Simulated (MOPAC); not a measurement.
# GeHSeClF2 (SMILES [F][Ge]([F])([Cl])[SeH]) at PM6

Aim: the vertical ionisation energy of GeHSeClF2 at PM6, from 2 runs. 

Program for the calculation: MOPAC 23.2.5.

## 1. Starting point

GeHSeClF2 has 6 atoms, charge 0, and is taken as a singlet. As SMILES, `[F][Ge]([F])([Cl])[SeH]`. Geometry: optimised at PM6. This is one conformer, not always the lowest.

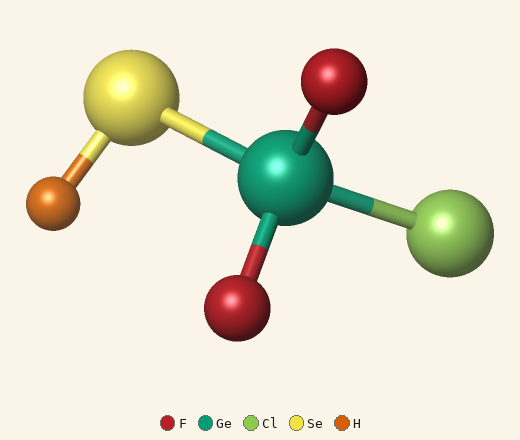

The structure, seen from a chosen angle (fluorine red, germanium teal, chlorine green, selenium yellow, hydrogen orange).

## 2. The harmonic vibrations at PM6

The input, input.mop:

```
FORCE THERMO(200,600,200) PM6 AUX(PRECISION=6) T=10M THREADS=1
ClF2GeHSe, PM6
[F][Ge]([F])([Cl])[SeH]
F      1.569617 1    -1.314247 1     0.485920 1
Ge     0.163560 1    -0.418147 1     0.084019 1
F     -0.992887 1    -0.706491 1     1.326419 1
Cl    -0.608660 1    -1.566584 1    -1.480725 1
Se     0.561207 1     1.849040 1    -0.116091 1
H     -0.515158 1     2.186773 1     0.832499 1
```

Command:

```console
$ mopac input.mop
```

input.out:

```text
MOPAC v23.2.5
PM6 CALCULATION RESULTS
[...]
           Empirical Formula: H F2 Ge Cl Se  =     6 atoms
      MOLECULAR POINT GROUP   :   C1
[...]
 DIPOLE           X         Y         Z       TOTAL
 POINT-CHG.     2.462    -2.463     2.962     4.572
 HYBRID        -0.083     0.755    -0.443     0.879
 SUM            2.378    -1.709     2.519     3.863
          GRADIENT NORM =   0.05197
[...]
          ZERO POINT ENERGY       8.800 KCAL/MOL
[...]
 FREQUENCY            77.96         Se5 -- H 6         +64.5% (106.4%)      0.1%
[...]
 FREQUENCY            91.84         Ge2 -- Se5         +30.7% (144.1%)      0.0%
[...]
 FREQUENCY           642.56         Ge2 -- F 3         +55.9% ( 78.4%)     91.9%
[...]
 FREQUENCY           671.46         F 1 -- Ge2         +53.2% ( 79.6%)     95.6%
[...]
 FREQUENCY           773.90         Se5 -- H 6         +98.4% ( 98.9%)      0.5%
[...]
 FREQUENCY          2454.65         Se5 -- H 6        +100.0% (100.0%)    100.0%
[...]
   TEMP. (K)   PARTITION FUNCTION   H.O.F.    ENTHALPY  HEAT CAPACITY ENTROPY
                                   KCAL/MOL   CAL/MOLE    CAL/K/MOL  CAL/K/MOL
 298.00  VIB.     0.1613D+03                  3130.8889    16.9454    20.6075
         ROT.     0.5587D+06                   888.2803     2.9808    29.2782
         INT.     0.9010D+08                  4019.1692    19.9262    49.8857
         TRA.     0.3285D+28                  1480.4672     4.9680    42.1463
         TOT.                     -201.277    5499.6363    24.8942    92.0320
 200.00  VIB.     0.2527D+02                  1597.9096    14.0920    14.4074
         ROT.     0.3072D+06                   596.1613     2.9808    28.0895
[...]
           FORCE CONSTANT IN CARTESIAN COORDINATES (Millidynes/A)
    ATOM   CHEMICAL       X               Y               Z
   NUMBER   SYMBOL  FORCE CONSTANT  FORCE CONSTANT  FORCE CONSTANT
      1       F        3.956734        0.157330        0.239335
      2      Ge        4.781961        4.387850        4.108482
      3       F        0.472174        3.603683        0.237096
      4      Cl        0.239423        0.309027        2.308886
      5      Se        1.707170        3.434891        2.407022
      6       H        1.204059        2.238788        0.441506
[...]
 * JOB ENDED NORMALLY *
[...]
```

Wall time 0.12 s (1 thread of Arm Neoverse V2, shared host).

## 3. The doublet cation: the energy at PM6

The input, job.mop:

```
PM6 UHF CHARGE=1 DOUBLET DISP 1SCF AUX(PRECISION=9) THREADS=1
PM6 energy

F 1.569617 1 -1.314247 1 0.485920 1
Ge 0.163560 1 -0.418147 1 0.084019 1
F -0.992887 1 -0.706491 1 1.326419 1
Cl -0.608660 1 -1.566584 1 -1.480725 1
Se 0.561207 1 1.849040 1 -0.116091 1
H -0.515158 1 2.186773 1 0.832499 1
```

Command:

```console
$ mopac job.mop
```

job.out, shortened:

```text
MOPAC v23.2.5
PM6 CALCULATION RESULTS
[...]
           Empirical Formula: H F2 Ge Cl Se  =     6 atoms
      MOLECULAR POINT GROUP   :   C1
[...]
     SCF FIELD WAS ACHIEVED
[...]
                              SUM =         18.40027 KCAL/MOL = FINAL HEAT OF FORMATION
          TOTAL ENERGY            =      -1427.01109 EV
          ELECTRONIC ENERGY       =      -3318.48556 EV
          CORE-CORE REPULSION     =       1891.47447 EV
          COSMO AREA              =        134.95 SQUARE ANGSTROMS
          COSMO VOLUME            =        127.38 CUBIC ANGSTROMS
          IONIZATION POTENTIAL    =         15.652366 EV
          ALPHA SOMO LUMO (EV)    =        -15.741 -7.068
          BETA  SOMO LUMO (EV)    =        -15.652 -9.218
          NO. OF ALPHA ELECTRONS  =         16
          NO. OF BETA  ELECTRONS  =         15
          MOLECULAR WEIGHT        =        226.0077         POINT GROUP:  C1
[...]
                             CARTESIAN COORDINATES
   1    F        1.569617000    -1.314247000     0.485920000
   2   Ge        0.163560000    -0.418147000     0.084019000
   3    F       -0.992887000    -0.706491000     1.326419000
   4   Cl       -0.608660000    -1.566584000    -1.480725000
   5   Se        0.561207000     1.849040000    -0.116091000
   6    H       -0.515158000     2.186773000     0.832499000
           Empirical Formula: H F2 Ge Cl Se  =     6 atoms
      MOLECULAR POINT GROUP   :   C1
[...]
              NET ATOMIC CHARGES AND DIPOLE CONTRIBUTIONS
  ATOM NO.   TYPE          CHARGE      No. of ELECS.   s-Pop       p-Pop       d-Pop
    1          F          -0.380358        7.3804     1.96441     5.41595
    2         Ge           1.189878        2.8101     1.11425     1.69587
    3          F          -0.416522        7.4165     1.96421     5.45231
    4         Cl          -0.156722        7.1567     1.99766     5.15503     0.00404
    5         Se           0.630544        5.3695     1.98920     3.38026
    6          H           0.133180        0.8668     0.86682
 DIPOLE           X         Y         Z       TOTAL
 POINT-CHG.     0.925     9.095    -1.334     9.238
 HYBRID        -0.402    -0.306     0.438     0.669
 SUM            0.523     8.789    -0.896     8.850
[...]
                    (S**2)  =    0.761037
[...]
 * JOB ENDED NORMALLY *
[...]
```

Run time: 0.04 s. Hardware: 1 thread of Arm Neoverse V2, shared host.

## 4. Summary of results

Level: PM6.

| quantity | value |
| --- | --- |
| run 2, PM6: heat of formation | -201.3 kcal/mol |
| run 2, PM6: lowest harmonic wavenumber | 78 cm⁻¹ |
| run 2, PM6: highest harmonic wavenumber | 2455 cm⁻¹ |
| run 2, PM6: zero-point energy | 36.8 kJ/mol |
| doublet cation: total energy | -52.44169 Eh |
| doublet cation: HOMO energy (over α and β) | -15.65 eV |
| doublet cation: LUMO energy (over α and β) | -9.22 eV |
| doublet cation: heat of formation | 18.4 kcal/mol |
| doublet cation: ⟨S²⟩ | 0.761 |
| vertical ionisation energy (to the doublet cation) | 9.526 eV |

The vertical ionisation energy comes to 9.53 eV (919 kJ/mol). All 12 modes (run 2, PM6) are real, so the shape is a minimum at this level.
